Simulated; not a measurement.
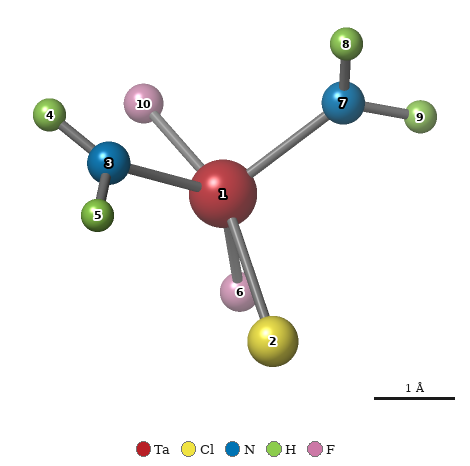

**Figure 1.** The input geometry (ball-and-stick view, seen at a tilt; atoms are numbered from 1 in the order of the input). Sticks mark near contacts. Bond lengths as drawn: Cl–Ta 2.35 Å, F–Ta 1.91 to 1.92 Å, H–N 0.98 to 1.11 Å and N–Ta 1.95 to 1.97 Å.

## Molecular dynamics of TaN2H4ClF2 (part 1 of 2)

TaN2H4ClF2, computed with RKS PBE/def2-SVP.

One setting was made poor on purpose. It belongs to a series of runs on one base structure; here: dynamics from the last frame of an earlier run. Figures and captions count atoms from 1; the log counts them from 0 in places.

**Input file**
```yaml
crystal:
  periodic: [false, false, false]
  atoms:
    - { symbol: Ta, position_ang: [-0.073697, 0.161603, 0.105433] }
    - { symbol: Cl, position_ang: [2.131431, 0.982232, 0.137419] }
    - { symbol: "N", position_ang: [0.084982, -0.290314, 2.019591] }
    - { symbol: H, position_ang: [-0.537727, -0.887589, 2.489464] }
    - { symbol: H, position_ang: [0.986683, -0.146334, 2.464815] }
    - { symbol: F, position_ang: [0.516137, -0.660288, -1.522366] }
    - { symbol: "N", position_ang: [-1.001358, 1.865551, -0.051843] }
    - { symbol: H, position_ang: [-1.430985, 2.398716, 0.686222] }
    - { symbol: H, position_ang: [-1.043357, 2.383202, -1.029215] }
    - { symbol: F, position_ang: [-1.554296, -1.047544, 0.141533] }
basis:
  gaussian: { orbitals: def2-SVP }
hamiltonian:
  xc: pbe
md:
  timestep: 2.5
  n_steps: 40
  ensemble: nve
  temperature: 1500.0
  initial_velocities: maxwell_boltzmann
  seed: 181986
```

Machine: 2 threads of Arm Neoverse V1, 24 GiB of memory available, shared host.

Run as:
```bash
dft run input.yaml --threads 2 --pin off --max-ram 3072MiB --backend cpu --events-out ev --progress --plain --runs-dir out
```

**Output**
```
Engine: dft, aarch64-unknown-linux-gnu
Functional definition: PBE
  parameter kappa = 0.804
  parameter beta = 0.06672455060314922
  exchange = pbe_x(kappa = kappa, mu = beta*pi^2/3)
  correlation = pbe_c(beta = beta)
1371 factors; their error is unknown
mean field evaluation 1: about -22518.1901 eV, gradient 1.0e2 eV
mean field evaluation 2: about -22344.5462 eV, gradient 2.6e2 eV
mean field evaluation 4: about -22536.1186 eV, gradient 2.2e1 eV
mean field evaluation 8: about -22537.4417 eV, gradient 2.8e-1 eV
mean field evaluation 16: about -22537.3650 eV, gradient 2.9e-2 eV
mean field -22537.36503137 eV, -828.2328885280 hartree, gradient 1.4e-5 eV, S^2 0.000000; 0 other end points of the search recorded, 0 dependent functions left out
the calculation of the forces begins
reference -22537.36509807 eV, -828.2328909795 hartree; 33, 33 occupied and 93, 93 virtual orbitals, 1371 factors
md step     0: t =     0.00 fs  T =  1500.0 K  F+E_penalty+E_count = -22537.36503137 eV  E_kin = 1.551120 eV  conserved = -22535.81391138 eV  (33 SCF iters)
these checks for a lower state are left out or cut short: starts, cluster_reference, orbital_swaps, neighbouring_geometries, increment
1371 factors; their error is unknown
mean field -22536.39916192 eV, -828.1973934804 hartree, gradient 1.7e-5 eV, S^2 0.000000; 0 other end points of the search recorded, 0 dependent functions left out
[... from here on the field's lines of each further geometry are left out, up to the last ...]
md step     1: t =     2.50 fs  T =  1291.5 K  F+E_penalty+E_count = -22536.39916192 eV  E_kin = 1.335483 eV  conserved = -22535.06367866 eV  (36 SCF iters)
md step     2: t =     5.00 fs  T =  1628.1 K  F+E_penalty+E_count = -22536.27142865 eV  E_kin = 1.683580 eV  conserved = -22534.58784879 eV  (36 SCF iters)
md step     3: t =     7.50 fs  T =  1230.9 K  F+E_penalty+E_count = -22535.27275487 eV  E_kin = 1.272880 eV  conserved = -22533.99987511 eV  (38 SCF iters)
md step     4: t =    10.00 fs  T =  2303.9 K  F+E_penalty+E_count = -22535.94164451 eV  E_kin = 2.382374 eV  conserved = -22533.55927007 eV  (38 SCF iters)
md step     5: t =    12.50 fs  T =  5065.4 K  F+E_penalty+E_count = -22532.13196408 eV  E_kin = 5.237998 eV  conserved = -22526.89396638 eV  (39 SCF iters)
md step     6: t =    15.00 fs  T = 22647.7 K  F+E_penalty+E_count = -22530.43002914 eV  E_kin = 23.419531 eV  conserved = -22507.01049824 eV  (61 SCF iters)
md step     7: t =    17.50 fs  T = 20849.0 K  F+E_penalty+E_count = -22529.67056503 eV  E_kin = 21.559494 eV  conserved = -22508.11107084 eV  (65 SCF iters)
md step     8: t =    20.00 fs  T = 20643.1 K  F+E_penalty+E_count = -22529.62834111 eV  E_kin = 21.346647 eV  conserved = -22508.28169394 eV  (56 SCF iters)
md step     9: t =    22.50 fs  T = 19896.1 K  F+E_penalty+E_count = -22528.71440556 eV  E_kin = 20.574196 eV  conserved = -22508.14020962 eV  (49 SCF iters)
md step    10: t =    25.00 fs  T = 20807.8 K  F+E_penalty+E_count = -22530.00992643 eV  E_kin = 21.516885 eV  conserved = -22508.49304158 eV  (49 SCF iters)
md step    11: t =    27.50 fs  T = 24895.2 K  F+E_penalty+E_count = -22527.13215284 eV  E_kin = 25.743667 eV  conserved = -22501.38848556 eV  (50 SCF iters)
md step    12: t =    30.00 fs  T = 42726.3 K  F+E_penalty+E_count = -22524.59866955 eV  E_kin = 44.182390 eV  conserved = -22480.41627922 eV  (86 SCF iters)
md step    13: t =    32.50 fs  T = 41314.9 K  F+E_penalty+E_count = -22523.72875895 eV  E_kin = 42.722909 eV  conserved = -22480.96740925 eV  (889 SCF iters)
md step    14: t =    35.00 fs  T = 41267.8 K  F+E_penalty+E_count = -22523.67889756 eV  E_kin = 42.674252 eV  conserved = -22480.96620475 eV  (176 SCF iters)
md step    15: t =    37.50 fs  T = 41339.9 K  F+E_penalty+E_count = -22523.75308434 eV  E_kin = 42.748760 eV  conserved = -22480.96588386 eV  (176 SCF iters)
md step    16: t =    40.00 fs  T = 41401.0 K  F+E_penalty+E_count = -22523.84058356 eV  E_kin = 42.811927 eV  conserved = -22480.99021591 eV  (167 SCF iters)
md step    17: t =    42.50 fs  T = 41413.5 K  F+E_penalty+E_count = -22523.81695768 eV  E_kin = 42.824832 eV  conserved = -22480.95368512 eV  (123 SCF iters)
md step    18: t =    45.00 fs  T = 41369.0 K  F+E_penalty+E_count = -22523.83092198 eV  E_kin = 42.778903 eV  conserved = -22481.01357842 eV  (96 SCF iters)
md step    19: t =    47.50 fs  T = 41263.4 K  F+E_penalty+E_count = -22523.68836425 eV  E_kin = 42.669642 eV  conserved = -22480.98028176 eV  (53 SCF iters)
md step    20: t =    50.00 fs  T = 41271.6 K  F+E_penalty+E_count = -22523.70873593 eV  E_kin = 42.678138 eV  conserved = -22480.99215755 eV  (52 SCF iters)
md step    21: t =    52.50 fs  T = 41323.2 K  F+E_penalty+E_count = -22523.76530089 eV  E_kin = 42.731460 eV  conserved = -22480.99540078 eV  (53 SCF iters)
md step    22: t =    55.00 fs  T = 41375.9 K  F+E_penalty+E_count = -22523.76895635 eV  E_kin = 42.785942 eV  conserved = -22480.94457343 eV  (53 SCF iters)
md step    23: t =    57.50 fs  T = 41538.6 K  F+E_penalty+E_count = -22523.96143165 eV  E_kin = 42.954278 eV  conserved = -22480.96871370 eV  (70 SCF iters)
md step    24: t =    60.00 fs  T = 41731.1 K  F+E_penalty+E_count = -22524.13309854 eV  E_kin = 43.153299 eV  conserved = -22480.94135937 eV  (95 SCF iters)
md step    25: t =    62.50 fs  T = 41968.2 K  F+E_penalty+E_count = -22524.39748643 eV  E_kin = 43.398482 eV  conserved = -22480.96056420 eV  (46 SCF iters)
md step    26: t =    65.00 fs  T = 42255.7 K  F+E_penalty+E_count = -22524.71982632 eV  E_kin = 43.695800 eV  conserved = -22480.98558572 eV  (46 SCF iters)
md step    27: t =    67.50 fs  T = 42576.8 K  F+E_penalty+E_count = -22525.05714739 eV  E_kin = 44.027867 eV  conserved = -22480.99084044 eV  (54 SCF iters)
md step    28: t =    70.00 fs  T = 42797.5 K  F+E_penalty+E_count = -22525.34675946 eV  E_kin = 44.256081 eV  conserved = -22481.05223800 eV  (73 SCF iters)
md step    29: t =    72.50 fs  T = 42467.3 K  F+E_penalty+E_count = -22524.97302570 eV  E_kin = 43.914634 eV  conserved = -22481.01995174 eV  (166 SCF iters)
md step    30: t =    75.00 fs  T = 42059.8 K  F+E_penalty+E_count = -22524.48160780 eV  E_kin = 43.493241 eV  conserved = -22480.94992631 eV  (57 SCF iters)
md step    31: t =    77.50 fs  T = 42313.6 K  F+E_penalty+E_count = -22524.77205254 eV  E_kin = 43.755601 eV  conserved = -22480.97801101 eV  (47 SCF iters)
md step    32: t =    80.00 fs  T = 42851.4 K  F+E_penalty+E_count = -22525.41501776 eV  E_kin = 44.311783 eV  conserved = -22481.06479382 eV  (45 SCF iters)
md step    33: t =    82.50 fs  T = 43035.6 K  F+E_penalty+E_count = -22525.54704313 eV  E_kin = 44.502257 eV  conserved = -22481.00634558 eV  (43 SCF iters)
md step    34: t =    85.00 fs  T = 42757.2 K  F+E_penalty+E_count = -22525.25083945 eV  E_kin = 44.214408 eV  conserved = -22480.99799127 eV  (44 SCF iters)
md step    35: t =    87.50 fs  T = 42352.6 K  F+E_penalty+E_count = -22524.78839641 eV  E_kin = 43.795947 eV  conserved = -22480.95400882 eV  (44 SCF iters)
md step    36: t =    90.00 fs  T = 42041.1 K  F+E_penalty+E_count = -22524.43677596 eV  E_kin = 43.473869 eV  conserved = -22480.92446617 eV  (44 SCF iters)
md step    37: t =    92.50 fs  T = 41782.6 K  F+E_penalty+E_count = -22524.24517875 eV  E_kin = 43.206522 eV  conserved = -22481.00021594 eV  (60 SCF iters)
md step    38: t =    95.00 fs  T = 41571.9 K  F+E_penalty+E_count = -22523.96183524 eV  E_kin = 42.988668 eV  conserved = -22480.93472634 eV  (71 SCF iters)
md step    39: t =    97.50 fs  T = 41629.7 K  F+E_penalty+E_count = -22524.07299563 eV  E_kin = 43.048461 eV  conserved = -22480.98609373 eV  (78 SCF iters)
the calculation of the forces begins
reference -22524.10574880 eV, -827.7456188813 hartree; 33, 33 occupied and 93, 93 virtual orbitals, 1371 factors
1371 factors; their error is unknown
mean field evaluation 736: about -22524.1056 eV, gradient 3.6e-5 eV
mean field evaluation 768: about -22504.4500 eV, gradient 6.0e1 eV
mean field evaluation 800: about -22524.1056 eV, gradient 5.8e-2 eV
mean field -22524.10564497 eV, -827.7456150656 hartree, gradient 6.9e-6 eV, S^2 0.000000; 7 other end points of the search recorded, 0 dependent functions left out
the calculation of the forces begins
reference -22524.10574880 eV, -827.7456188813 hartree; 33, 33 occupied and 93, 93 virtual orbitals, 1371 factors
md step    40: t =   100.00 fs  T = 41686.4 K  F+E_penalty+E_count = -22524.10564497 eV  E_kin = 43.107027 eV  conserved = -22480.96017721 eV  (335 SCF iters)
```

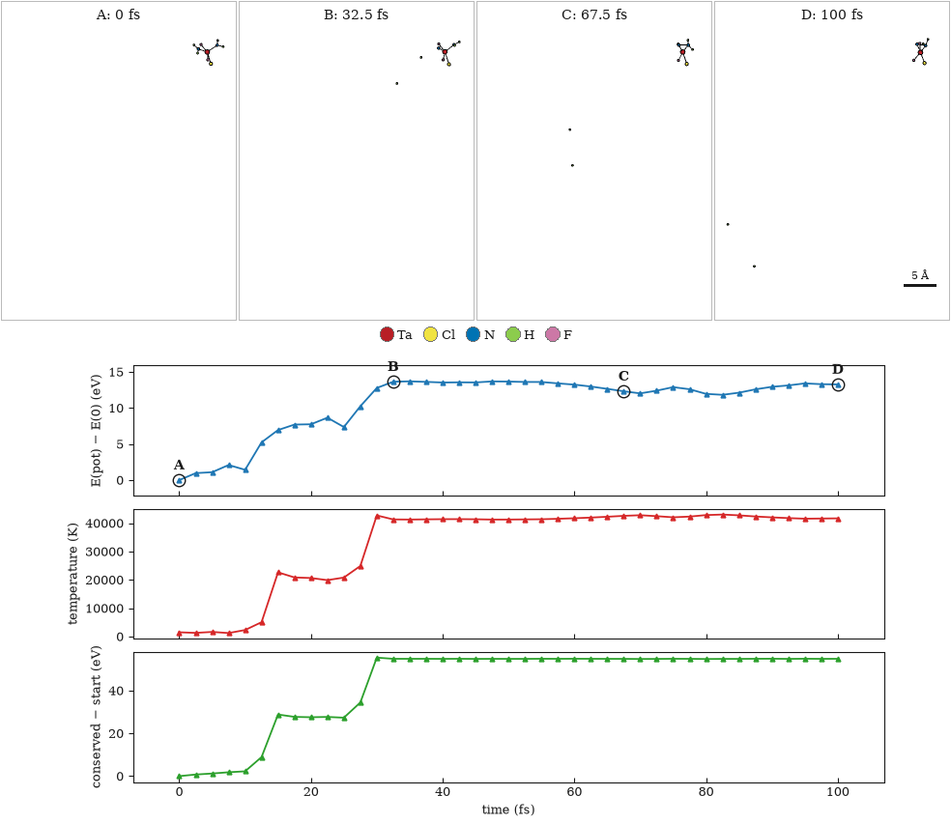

**Figure 2.** Frames of the molecular dynamics (ball-and-stick, seen at a tilt) above the curves, on which the letters mark them. The trajectory kept here has 41 frames over 100 fs. The temperature starts at 1500 K, ranges from 1231 to 43036 K and averages 42066 K over the second half. The potential energy ends 13.259 eV above its first value. The conserved quantity stays within 55 eV. After an unweighted best fit of the last frame on the first, the root-mean-square displacement is 19.95 Å, and H5 has moved furthest (43.12 Å).

```
Total energy: -22524.10574880 eV, -827.7456188813 hartree
Atom 0 at    -0.225745     0.131852    -0.341327 Å, force    -3.921780     0.282989     2.362885 eV/Å
Atom 1 at     1.706856     1.119174     0.234097 Å, force     1.266191     0.810792    -0.431524 eV/Å
Atom 2 at    -1.351988     0.907344     1.348724 Å, force     2.525808    -1.198893    -3.611680 eV/Å
Atom 3 at    26.831485   -12.653754    38.614506 Å, force    -0.000054    -0.000048    -0.000032 eV/Å
Atom 4 at    35.101023    -5.232757    42.818820 Å, force     0.000034     0.000036     0.000024 eV/Å
Atom 5 at     0.752746    -1.499236    -0.508447 Å, force    -1.089613     0.283205     0.559867 eV/Å
Atom 6 at    -0.858185     2.380722     1.094995 Å, force    -3.338685    -2.025243    -1.320761 eV/Å
Atom 7 at    -1.039900     2.659022     2.045190 Å, force     0.726823     0.858638     1.303192 eV/Å
Atom 8 at    -1.835124     2.708991     0.715116 Å, force     1.701287    -0.219426     0.208146 eV/Å
Atom 9 at    -1.837503    -0.580529    -1.371003 Å, force     2.129990     1.207948     0.929884 eV/Å
Dipole moment:    -1.587627     1.145376    -2.118608 e Å
```

**Trajectory as extended XYZ (Å, eV, eV/Å), 21 of the 41 frames kept, from step=0 to step=40**
```
10
Properties=species:S:1:pos:R:3:forces:R:3 step=0 time_fs=0.0 energy=-22537.36503 temperature=1500.0
Ta   -0.0737    0.1616    0.1054    0.0698  -0.4508  -0.6535
Cl    2.1314    0.9822    0.1374    0.4507   0.1906   0.3603
N     0.0850   -0.2903    2.0196    1.1843   1.4173  -1.2759
H    -0.5377   -0.8876    2.4895   -1.1452  -1.3356   1.0943
H     0.9867   -0.1463    2.4648    0.1977  -0.0581   0.4950
F     0.5161   -0.6603   -1.5224   -0.4272  -0.0589   0.0764
N    -1.0014    1.8656   -0.0518    0.1067   0.8411  -2.9215
H    -1.4310    2.3987    0.6862   -0.3911   0.5837   0.4742
H    -1.0434    2.3832   -1.0292    0.0048  -1.1023   2.3904
F    -1.5543   -1.0475    0.1415   -0.0504  -0.0271  -0.0397
10
Properties=species:S:1:pos:R:3:forces:R:3 step=2 time_fs=5.0 energy=-22536.27143 temperature=1628.1
Ta   -0.0882    0.1555    0.1002    1.5420   0.5574  -1.5790
Cl    2.1470    1.0015    0.1514    0.0500   0.0359   0.1758
N     0.1427   -0.2422    2.0027    1.7798  -0.9747   3.5903
H    -0.6703   -0.8931    2.4386    2.5509   1.5948  -0.6606
H     1.2304   -0.0991    2.6741   -4.5839  -0.8038  -2.5447
F     0.5537   -0.7306   -1.5278   -0.7096   0.5038   0.8833
N    -1.0007    1.9149    0.0064    0.0933   0.3885  -1.4413
H    -1.1910    2.4168    0.8885   -0.0851   0.2156  -0.5209
H    -1.0775    2.5090   -0.9003    0.0432  -0.9985   1.9879
F    -1.5424   -1.0368    0.1138   -0.6807  -0.5189   0.1092
10
Properties=species:S:1:pos:R:3:forces:R:3 step=4 time_fs=10.0 energy=-22535.94164 temperature=2303.9
Ta   -0.1007    0.1501    0.0931    2.3699   1.1267  -1.3643
Cl    2.1627    1.0209    0.1667   -0.3534  -0.1291   0.0526
N     0.2265   -0.1865    1.9997   -4.6808  -2.8601   1.2275
H    -0.7594   -0.9493    2.5146    3.8351   2.8192  -1.7195
H     1.0111   -0.1496    2.6370    0.4521  -0.0899   0.3605
F     0.5824   -0.7946   -1.5221   -0.9190   0.9282   1.3875
N    -0.9986    1.9570    0.0618    1.0809  -2.5584   4.6532
H    -0.9466    2.4867    1.0033   -0.1978  -0.9198  -1.6913
H    -1.1207    2.5882   -0.6422   -0.5592   2.4484  -3.0144
F    -1.5388   -1.0323    0.0875   -1.0279  -0.7651   0.1082
10
Properties=species:S:1:pos:R:3:forces:R:3 step=6 time_fs=15.0 energy=-22530.43003 temperature=22647.7
Ta   -0.1100    0.1463    0.0842    2.2353   1.1008  -2.3987
Cl    2.1761    1.0395    0.1822   -0.3042  -0.1305  -0.1305
N     0.2134   -0.1308    1.9108   -2.7146  -2.9876   4.7428
H    -0.6497   -0.8956    2.5651    3.3630   2.6919  -2.2576
H     1.8287   -0.3486    3.7767   -0.9702   0.0828  -1.2404
F     0.5994   -0.8471   -1.4991   -0.8036   0.9168   1.2244
N    -0.9846    1.9793    0.1417   -0.5247   0.0145  -3.2179
H    -0.7559    2.4787    0.9521    0.4398   1.0606   2.2876
H    -1.2044    2.7804   -0.5679    0.3835  -2.0750   0.9866
F    -1.5477   -1.0371    0.0627   -1.1043  -0.6743   0.0036
```

Time and hardware: the PBE/def2-SVP dynamics run behind this (10 atoms in its input) took 4 min of wall time on 2 threads of Arm Neoverse V1. The machine was shared with other jobs. The program was a development build.
